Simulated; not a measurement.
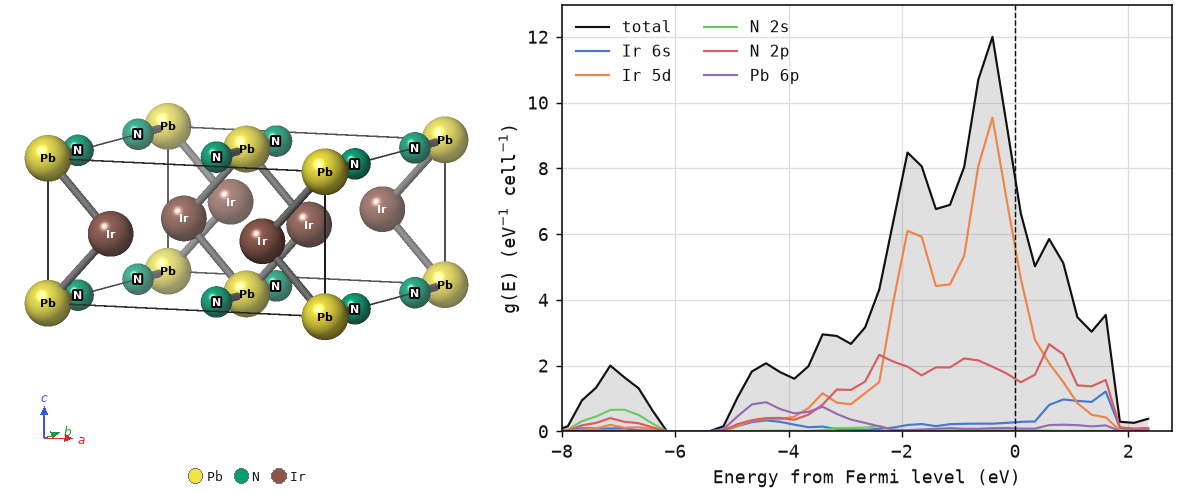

Density of states, beside the structure. Energies are counted from the Fermi level. The partial curves are projected on Löwdin-orthogonalised atomic shells.

Structure: Ir₂PbN₂, space group Cmmm, 5 atoms in the cell, a structure borrowed from another compound.

Level of theory: DFT with PBE, PAW plane waves, spin-orbit coupling, 4×4×5 k mesh, 420 eV cutoff, cold smearing of 0.05 eV.

Question: What is the density of states at the Fermi level?

Answer: It is a metal. The density of states at the Fermi level is about 8 per eV and cell (mean within 0.25 eV), or 1.6 per atom.

Question: Where is the tallest peak in the window, and which states make it?

Answer: The tallest peak in the window is at −0.4 eV; by projected weight it is Ir 5d (80 %) and N 2p (15 %).

Question: Where is the centre of the Ir 5d band?

Answer: Over the range shown, the centre of the Ir 5d weight lies 1.0 eV below the Fermi level, and about 80 % of the shell is filled.

Question: Which states dominate at the Fermi level?

Answer: By projected weight, the states within 0.3 eV of the Fermi level are Ir 5d (75 %) and N 2p (20 %).

The run is magnetic, with a net spin moment of 3.1 μB a cell, so time reversal doesn't pair the spinor levels. The structure was built from a prototype or by substitution, so it need not be a known phase. The atoms aren't at rest in this cell (largest force 4.0 eV/Å), so the relaxed material can differ.

Timing: the run behind this (5 atoms in its input) took 4.2 min on 2 threads (processor not recorded). The program was a development build.
